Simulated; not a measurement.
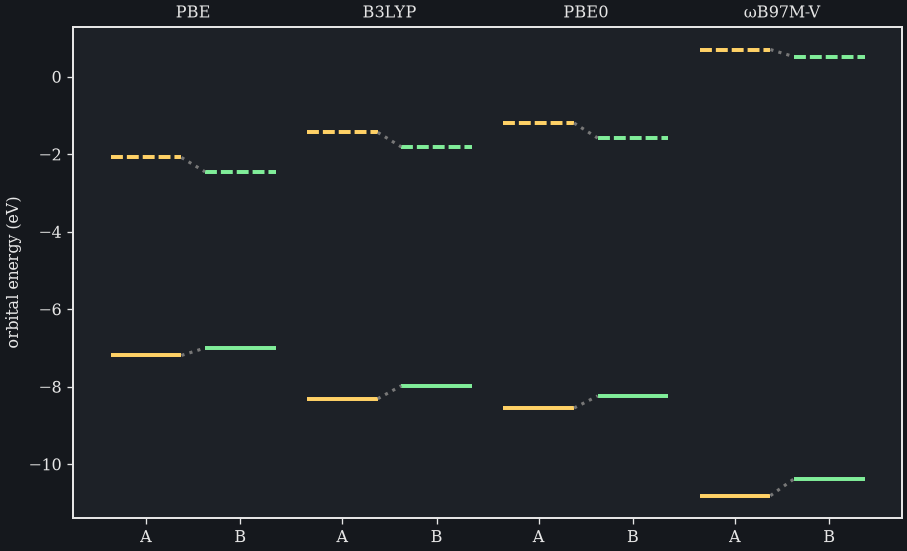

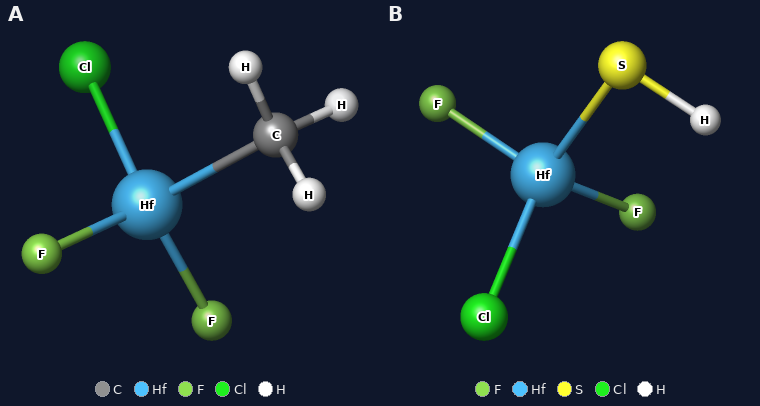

One change: A, CH₃ClF₂Hf (SMILES [CH3][Hf]([F])([F])[Cl]), becomes B, HfHSClF₂ (SMILES [F][Hf]([F])([SH])[Cl]). CH₃ on Hf is replaced by SH. HOMO (solid) and LUMO (dashed) computed in def2-TZVPP at PBE0-D4/def2-TZVP geometries, both minima by their frequencies, gas phase. Empty levels above zero depend strongly on the basis.

What does the change do to HOMO and LUMO?

PBE: the HOMO rises by 0.19 eV, the LUMO falls by 0.37 eV, and the separation goes from 5.11 to 4.55 eV. B3LYP: the HOMO rises by 0.33 eV, the LUMO falls by 0.38 eV, and the separation goes from 6.87 to 6.16 eV. PBE0: the HOMO rises by 0.31 eV, the LUMO falls by 0.39 eV, and the separation goes from 7.35 to 6.66 eV. ωB97M-V: the HOMO rises by 0.43 eV, the LUMO falls by 0.18 eV, and the separation goes from 11.51 to 10.90 eV.

Do the functionals agree on the effect?

They agree on the direction for both levels; the HOMO shift lies between 0.19 and 0.43 eV and the LUMO shift between −0.39 and −0.18 eV, while the separations themselves differ by up to 6.4 eV between functionals.

Note: core potentials past krypton; spin-orbit coupling is left out, and with Hf it can shift these values.
